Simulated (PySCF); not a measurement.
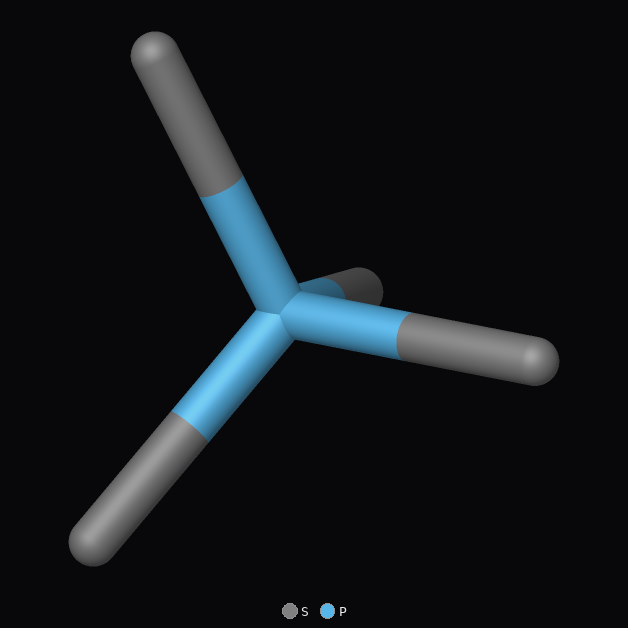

Charge −3, singlet. The geometry was computed by an optimisation with PBE0-D3(BJ)/def2-TZVP. No frequency run is at hand to confirm it as a minimum. Properties computed with ωB97X-D/pcSseg-2 in chloroform (IEF-PCM) (PySCF 2.14.0).

What does the calculation give?

The species is PS4(3-) (`S=P([S-])([S-])[S-]`).
- HOMO energy (Kohn–Sham orbital): −4.33 eV

Timing: the wB97X-D/pcSseg-2 NMR shielding run behind this (5 atoms in its input) took 27 s of wall time on one thread of Arm Neoverse V2, with a peak memory of 0.89 GiB. The host was shared with other jobs, which can slow a run.
